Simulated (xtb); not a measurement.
**C$_{2}$H$_{8}$NSb: geometry relaxation (part 4 of 4)**

Continued. System: C$_{2}$H$_{8}$NSb. Method: GFN0-xTB (xtb 6.7.1). 

Geometry of the input (Å):
```
N  -0.3970  1.8908  -0.2488
C  -0.3505  0.4511  -0.2605
C  0.8083  -0.0587  0.4875
Sb 1.0124  -2.2068  0.3954
H  -1.2581  2.1887  -0.8233
H  -0.6677  2.2319  0.6737
H  -0.2562  0.1671  -1.3350
H  -1.2471  -0.0456  0.0585
H  1.7570  0.4051  0.0841
H  0.7920  0.0845  1.4846
H  0.6356  -2.3105  -1.2934
H  -0.6137  -2.5226  0.7390
```

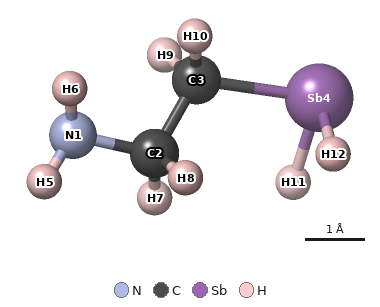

The geometry at step 23 of the log (ball-and-stick view, seen at a tilt; atoms are numbered from 1 in the order of the input).

Trajectory as extended XYZ, continued:
```
12
Properties=species:S:1:pos:R:3 step=19 energy=-387.35741
N    -0.4487    1.8565   -0.2788
C    -0.3976    0.4063   -0.3270
C     0.8037   -0.0912    0.4458
Sb    1.0688   -2.2569    0.4169
H    -1.2889    2.2250   -0.7069
H    -0.3869    2.1871    0.6767
H    -0.3188    0.1107   -1.3731
H    -1.3062   -0.0395    0.0885
H     1.7022    0.3761    0.0434
H     0.7098    0.2308    1.4833
H     0.6642   -2.2766   -1.2293
H    -0.5869   -2.4533    0.7223
12
Properties=species:S:1:pos:R:3 step=20 energy=-387.35744
N    -0.4477    1.8561   -0.2814
C    -0.3999    0.4056   -0.3246
C     0.8042   -0.0909    0.4442
Sb    1.0685   -2.2569    0.4181
H    -1.2899    2.2250   -0.7055
H    -0.3799    2.1892    0.6728
H    -0.3271    0.1059   -1.3698
H    -1.3073   -0.0366    0.0971
H     1.7010    0.3757    0.0373
H     0.7147    0.2328    1.4816
H     0.6665   -2.2784   -1.2288
H    -0.5882   -2.4527    0.7211
12
Properties=species:S:1:pos:R:3 step=21 energy=-387.35744
N    -0.4479    1.8561   -0.2813
C    -0.4001    0.4056   -0.3244
C     0.8042   -0.0911    0.4440
Sb    1.0684   -2.2569    0.4181
H    -1.2904    2.2249   -0.7049
H    -0.3797    2.1894    0.6727
H    -0.3277    0.1058   -1.3695
H    -1.3073   -0.0365    0.0978
H     1.7011    0.3745    0.0363
H     0.7154    0.2337    1.4811
H     0.6670   -2.2792   -1.2286
H    -0.5881   -2.4512    0.7206
12
Properties=species:S:1:pos:R:3 step=22 energy=-387.35745
N    -0.4483    1.8561   -0.2811
C    -0.4001    0.4056   -0.3243
C     0.8048   -0.0910    0.4432
Sb    1.0675   -2.2569    0.4191
H    -1.2912    2.2246   -0.7039
H    -0.3796    2.1895    0.6728
H    -0.3282    0.1060   -1.3695
H    -1.3069   -0.0368    0.0984
H     1.7016    0.3743    0.0347
H     0.7168    0.2343    1.4801
H     0.6675   -2.2792   -1.2280
H    -0.5890   -2.4515    0.7205
12
Properties=species:S:1:pos:R:3 step=23 energy=-387.35745
N    -0.4488    1.8560   -0.2808
C    -0.4001    0.4056   -0.3242
C     0.8054   -0.0908    0.4426
Sb    1.0675   -2.2570    0.4201
H    -1.2922    2.2243   -0.7028
H    -0.3794    2.1894    0.6731
H    -0.3289    0.1060   -1.3696
H    -1.3065   -0.0372    0.0990
H     1.7019    0.3740    0.0330
H     0.7183    0.2352    1.4794
H     0.6676   -2.2798   -1.2274
H    -0.5902   -2.4507    0.7197
12
Properties=species:S:1:pos:R:3 step=24 energy=-387.35745
N    -0.4491    1.8559   -0.2806
C    -0.4002    0.4054   -0.3240
C     0.8058   -0.0905    0.4424
Sb    1.0665   -2.2570    0.4199
H    -1.2930    2.2241   -0.7020
H    -0.3791    2.1894    0.6733
H    -0.3294    0.1059   -1.3694
H    -1.3063   -0.0375    0.0997
H     1.7021    0.3737    0.0315
H     0.7198    0.2362    1.4790
H     0.6692   -2.2811   -1.2283
H    -0.5915   -2.4495    0.7205
12
Properties=species:S:1:pos:R:3 step=25 energy=-387.35746
N    -0.4491    1.8559   -0.2806
C    -0.4003    0.4054   -0.3240
C     0.8057   -0.0906    0.4421
Sb    1.0666   -2.2570    0.4204
H    -1.2931    2.2241   -0.7018
H    -0.3788    2.1893    0.6734
H    -0.3298    0.1058   -1.3694
H    -1.3064   -0.0374    0.0998
H     1.7020    0.3733    0.0309
H     0.7200    0.2360    1.4788
H     0.6689   -2.2809   -1.2273
H    -0.5908   -2.4491    0.7197
12
Properties=species:S:1:pos:R:3 step=26 energy=-387.35746
N    -0.4492    1.8559   -0.2806
C    -0.4004    0.4054   -0.3238
C     0.8059   -0.0906    0.4417
Sb    1.0666   -2.2570    0.4208
H    -1.2934    2.2240   -0.7014
H    -0.3785    2.1893    0.6733
H    -0.3302    0.1057   -1.3692
H    -1.3064   -0.0373    0.1004
H     1.7021    0.3731    0.0301
H     0.7206    0.2366    1.4783
H     0.6691   -2.2811   -1.2271
H    -0.5911   -2.4490    0.7194
12
Properties=species:S:1:pos:R:3 step=27 energy=-387.35746
N    -0.4493    1.8559   -0.2807
C    -0.4006    0.4054   -0.3237
C     0.8060   -0.0906    0.4415
Sb    1.0665   -2.2570    0.4210
H    -1.2936    2.2240   -0.7010
H    -0.3780    2.1893    0.6731
H    -0.3308    0.1055   -1.3691
H    -1.3065   -0.0371    0.1009
H     1.7020    0.3728    0.0295
H     0.7211    0.2368    1.4780
H     0.6694   -2.2813   -1.2270
H    -0.5913   -2.4488    0.7193
```

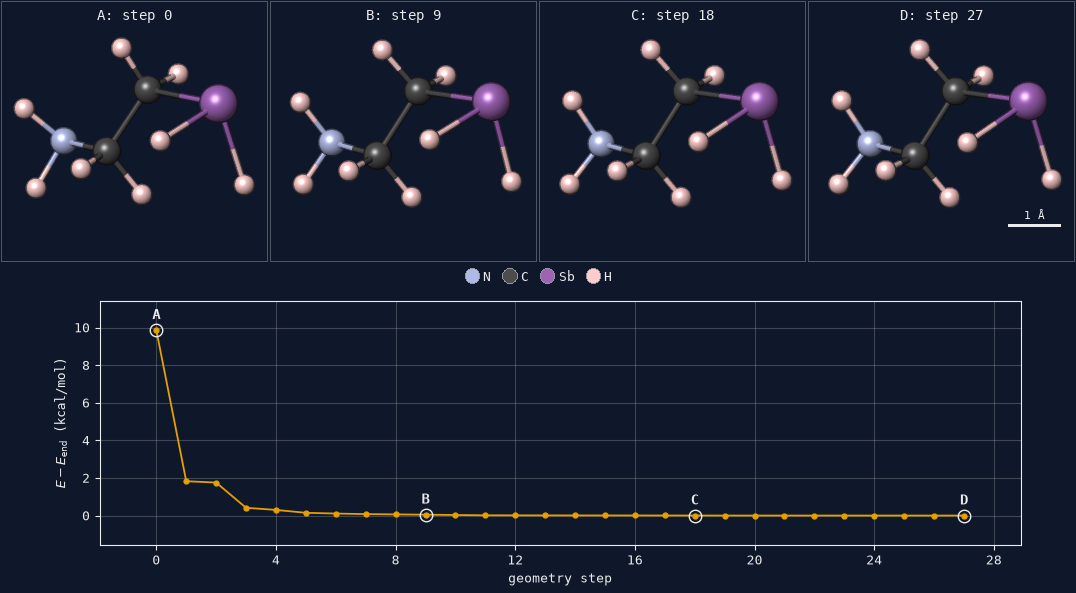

Frames of the relaxation (ball-and-stick view, seen at a tilt) above the curves, on which the letters mark them (steps are counted from 0).

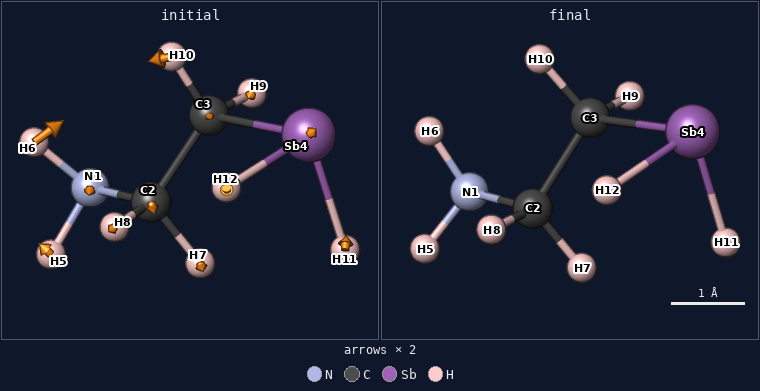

Before (left) and after (right) the relaxation, at one scale (ball-and-stick view, seen at a tilt). The orange arrows give the displacements, magnified 2 times. After 27 geometry steps the energy has fallen by 9.86 kcal/mol. H6 moves most after the best rigid fit: 0.26 Å. Largest moves by element: H 0.26 Å, C 0.09 Å, Sb 0.08 Å, N 0.07 Å. Among the contacts that change: C3–H10 1.007 → 1.090 Å, N1–H5 1.077 → 1.013 Å, C2–C3 1.471 → 1.512 Å, C3–H9 1.130 → 1.090 Å. Among the angles that change: H5–N1–H6 100.2° → 109.3°, Sb4–C3–H10 100.7° → 108.4°, C2–C3–H10 116.2° → 108.7°. (Atoms are counted from 1 in the order of the input.)

Results in brief:

| quantity | value |
| --- | --- |
| outcome | converged |
| electrons treated | 26 |
| total energy | −14.235124 hartree |
| dispersion energy | −0.003041 hartree |
| basis functions | 38 |
| HOMO | −11.88 eV |
| LUMO | −6.35 eV |
| dipole moment | 3.58 D |
| peak memory | 0.071 GiB |

Run time: the xtb run behind this (12 atoms in its input) took 0.14 s of wall time on one thread of Intel Xeon at 2.7 GHz. The command was `xtb coord --opt extreme --gfn 0 -P 1 > coord.out`. The host was shared with other jobs, which can slow a run.
